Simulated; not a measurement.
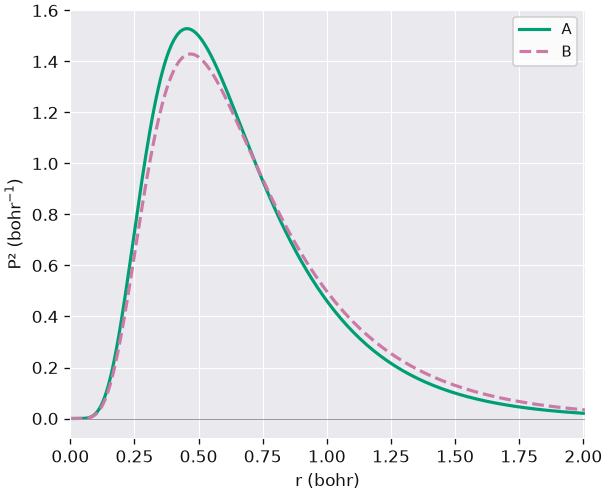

Two nuclei with the same 68 electrons, [Xe] 4f14, were computed: Hf⁴⁺; Lu³⁺. Method: scalar-relativistic Kohn-Sham, PBE, spin-polarised, spherical densities, finite nucleus; computed with the in-house radial solver.

The plot shows P² of the 4f down orbital in both runs (large components where relativistic).

Q: Which curve belongs to which run?

Answer: A is Hf⁴⁺ (⟨r⟩ = 0.669 bohr, eigenvalue −57.9 eV); B is Lu³⁺ (⟨r⟩ = 0.716 bohr, eigenvalue −36.2 eV). The larger nuclear charge pulls the orbital in.

Of two timed runs behind this, the shorter needed 8.2 s of wall time and the longer 9.5 s, on one thread (processor not recorded).
